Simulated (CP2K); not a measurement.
# CH3AlF2 (SMILES [CH3][Al]([F])[F]) at AM1

What is the vertical ionisation energy of CH3AlF2 at AM1? 

The calculation is run with CP2K 2026.2.

2 further runs of the same task are left out: 1 that didn't finish, 1 set aside as unsound or not needed.

### 1 The molecule

The species is CH3AlF2 (7 atoms), meant as a singlet with charge 0. SMILES: `[CH3][Al]([F])[F]`. Geometry: relaxed at PBE0-D4/def2-TZVP.

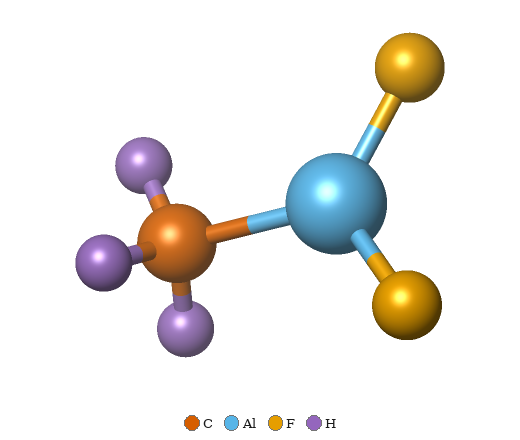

Viewed from a chosen angle; carbon orange, aluminium blue, fluorine amber, hydrogen purple.

### 2 A single-point energy at AM1

Input file qs.inp:

```
&GLOBAL
  PROJECT_NAME qs
  RUN_TYPE ENERGY
  PRINT_LEVEL MEDIUM
&END GLOBAL

&FORCE_EVAL
  METHOD QS
  &DFT
    ! Quickstep
    &QS
      METHOD AM1
      EPS_DEFAULT 1.0E-10
      &SE
        &COULOMB
          CUTOFF [angstrom] 50
          RC_RANGE [angstrom] 0
        &END COULOMB
        &EXCHANGE
          CUTOFF [angstrom] 50
          RC_RANGE [angstrom] 0
        &END EXCHANGE
      &END SE
    &END QS
    ! cluster boundary conditions
    &POISSON
      PERIODIC NONE
      POISSON_SOLVER ANALYTIC
    &END POISSON
    &SCF
      SCF_GUESS ATOMIC
      EPS_SCF 1.0E-07
      MAX_SCF 80
      &DIAGONALIZATION
        ALGORITHM STANDARD
      &END DIAGONALIZATION
      &MIXING
        METHOD DIRECT_P_MIXING
        ALPHA 0.4
      &END MIXING
    &END SCF
    &PRINT
      &MOMENTS
        PERIODIC F
        REFERENCE COM
        MAX_MOMENT 1
      &END MOMENTS
      &MO ON
        ENERGIES T
        OCCUPATION_NUMBERS T
        NDIGITS 6
        &EACH
          QS_SCF 0
        &END EACH
        ADD_LAST NUMERIC
      &END MO
      &HIRSHFELD OFF
      &END HIRSHFELD
    &END PRINT
  &END DFT
  ! structure
  &SUBSYS
    ! box in angstrom
    &CELL
      ABC 14.6 15.7 14.3
      PERIODIC NONE
    &END CELL
    &COORD
      C      6.827700     9.132450     6.731600
      Al     7.374400     7.350350     7.215800
      F      8.594500     7.087050     8.285800
      F      6.657900     6.008950     6.591700
      H      6.005500     9.122550     6.014200
      H      6.507900     9.691050     7.615400
      H      7.662400     9.685450     6.292100
    &END COORD
  &END SUBSYS
&END FORCE_EVAL
```

Launch:

```sh
$ OMP_NUM_THREADS=1 cp2k.psmp qs.inp > qs.out
```

Standard output:

```text
CP2K| version string:                                       CP2K version 2026.2
[...]
 GLOBAL| Method name                                                        CP2K
[...]
 GLOBAL| Run type                                                         ENERGY
[...]
                             - Atoms:                                          7
[...]
                             - Spherical basis functions:                     19
[...]
 Number of electrons:                                                         24
[...]
     1 P_Mix/Diag. 0.40E+00    0.0     0.68843210       -39.3826641316 -3.94E+01
[...]
    17 DIIS/Diag.  0.45E-07    0.0     0.00000008       -43.8658759825 -1.35E-13
  *** SCF run converged in    17 steps ***
  Core-core repulsion energy [eV]:                           1209.50406057857322
  Core Hamiltonian energy [eV]:                             -2004.71138707902651
  Two-electron integral energy [eV]:                         -796.88772612953937
  Electronic energy [eV]:                                   -2403.15525014379637
  Total energy [eV]:                                        -1193.65118956522315
  Atomic reference energy [eV]:                              1185.28092442780166
  Heat of formation [kcal/mol]:                              -193.02291486035560
[...]
 SE_DIPOLE| Moment [Debye]          0.48447118      -1.60413211       0.42963821
 SE_DIPOLE| Derivative [a.u.]       0.00000000       0.00000000       0.00000000
 ENERGY| Total FORCE_EVAL ( QS ) energy [hartree]            -43.865875982548587
[...]
```

It took 0.22 s on 1 thread of Arm Neoverse V2, shared host.

### 3 The doublet cation at the same level

Input file qs.inp:

```
&global
  project qs
  run_type ENERGY
  print_level MEDIUM
&end global
&force_eval
  method Quickstep
  &dft
    charge 1
    multiplicity 2
    unrestricted_kohn_sham T
    &qs
      method AM1
      eps_default 1.0E-10
      &se
        &coulomb
          cutoff [angstrom] 50
          rc_range [angstrom] 0
        &end coulomb
        &exchange
          cutoff [angstrom] 50
          rc_range [angstrom] 0
        &end exchange
      &end se
    &end qs
    &poisson
      periodic NONE
      poisson_solver ANALYTIC
    &end poisson
    &scf
      scf_guess ATOMIC
      eps_scf 1.0E-07
      max_scf 80
      &diagonalization
        algorithm STANDARD
      &end diagonalization
      &mixing
        method DIRECT_P_MIXING
        alpha 0.4
      &end mixing
    &end scf
    &print
      &moments
        periodic F
        reference COM
        max_moment 1
      &end moments
      &mo ON
        energies T
        occupation_numbers T
        ndigits 6
        &each
          qs_scf 0
        &end each
        add_last NUMERIC
      &end mo
      &hirshfeld OFF
      &end hirshfeld
    &end print
  &end dft
  &subsys
    &cell
      abc [angstrom] 14.6 15.7 14.3
      periodic NONE
    &end cell
    &coord
      C      6.827700     9.132450     6.731600
      Al     7.374400     7.350350     7.215800
      F      8.594500     7.087050     8.285800
      F      6.657900     6.008950     6.591700
      H      6.005500     9.122550     6.014200
      H      6.507900     9.691050     7.615400
      H      7.662400     9.685450     6.292100
    &end coord
  &end subsys
&end force_eval
```

Launch:

```sh
$ OMP_NUM_THREADS=1 cp2k.psmp -i qs.inp > qs.out 2>&1
```

Standard output:

```text
CP2K| version string:                                       CP2K version 2026.2
[...]
 GLOBAL| Method name                                                        CP2K
[...]
 GLOBAL| Run type                                                         ENERGY
[...]
                             - Atoms:                                          7
[...]
                             - Spherical basis functions:                     19
[...]
 Number of electrons:                                                         12
[...]
     1 P_Mix/Diag. 0.40E+00    0.0     0.39677037       -38.7955524806 -3.88E+01
[...]
    28 DIIS/Diag.  0.37E-07    0.0     0.00000007       -43.4655215354 -1.14E-13
  *** SCF run converged in    28 steps ***
  Core-core repulsion energy [eV]:                           1209.50406057857322
  Core Hamiltonian energy [eV]:                             -1962.97384545534601
  Two-electron integral energy [eV]:                         -858.57441229601363
  Electronic energy [eV]:                                   -2392.26105160335283
  Total energy [eV]:                                        -1182.75699102477961
  Atomic reference energy [eV]:                              1185.28092442780166
  Heat of formation [kcal/mol]:                                58.20329157635103
[...]
 SE_DIPOLE| Moment [Debye]          1.75594835      -5.73484491       1.55598574
 SE_DIPOLE| Derivative [a.u.]       0.00000000       0.00000000       0.00000000
 ENERGY| Total FORCE_EVAL ( QS ) energy [hartree]            -43.465521535385157
[...]
```

Run time: 0.24 s. Hardware: 1 thread of Arm Neoverse V2, shared host.

### 4 What came out

Level: AM1.

```
                                          quantity            value
                     singlet CH3AlF2: total energy     -43.86588 Eh
                    singlet CH3AlF2: dipole moment           1.73 D
                      singlet CH3AlF2: HOMO energy        -11.26 eV
                singlet CH3AlF2: heat of formation  -193.0 kcal/mol
                      doublet cation: total energy     -43.46552 Eh
doublet cation: HOMO energy (highest over α and β)        -18.79 eV
                 doublet cation: heat of formation    58.2 kcal/mol
vertical ionisation energy (to the doublet cation)        10.894 eV
```

The vertical ionisation energy comes to 10.89 eV (1051 kJ/mol).
